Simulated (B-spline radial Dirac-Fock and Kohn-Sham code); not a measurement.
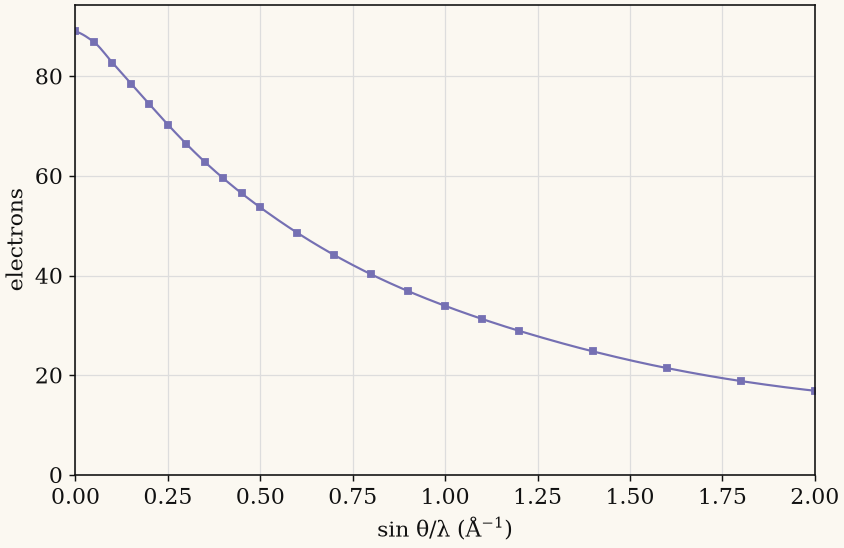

The X-ray form factor f against sin θ/λ. The figure is for the actinium atom, configuration [Rn] 7s2 7p1, which is not the ground configuration. Computed with a B-spline radial code: the spherical Dirac–Fock density (average of configuration).

How many electrons does the species have?

Answer. 89, the value of f at zero angle.

What is f at sin θ/λ = 1.00 Å⁻¹?

Answer. 33.9 electrons.
